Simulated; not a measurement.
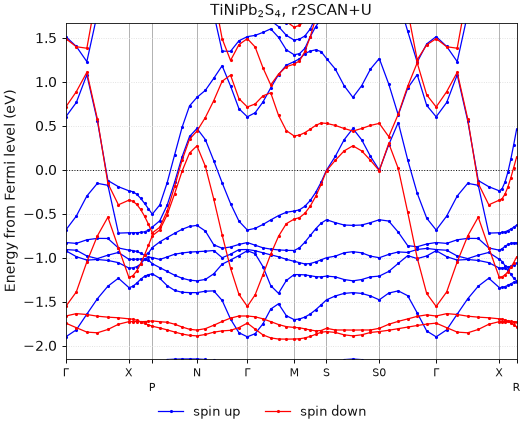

Band structure. Energies are counted from the Fermi level. The path runs straight from each named point to the next. The path has few k points, so lines between them are rough.

Which Bravais lattice do the labels of the path belong to?

Answer. A body-centred tetragonal lattice: the path Γ–X–P–N–Γ–M–S–S0–Γ–X–R runs through the special points of its Brillouin zone.

Structure: TiNiPb₂S₄, space group I-42m (No. 121), 8 atoms in the cell, cell charge +1 e.

Computed with an electronic-structure code: DFT with r2SCAN, PAW plane waves, Ueff = 3.92 eV on Ni d; Ueff = 2.16 eV on Ti d, spin-polarised, 5×5×5 k mesh, 500 eV cutoff, cold smearing of 0.27 eV.

Metal, semiconductor or insulator?

Answer. A metal: bands cross the Fermi level along this path.

The structure was built from a prototype or by substitution, so it need not be a known phase. The atoms aren't at rest in this cell (largest force 2.4 eV/Å), so the relaxed material can differ. The cell carries a charge of +1 e on a uniform background. Spin-orbit coupling is left out, which matters for Pb.

Time and hardware: the run behind this (8 atoms in its input) took 13 min of wall time on one thread (processor not recorded). The program was a development build.
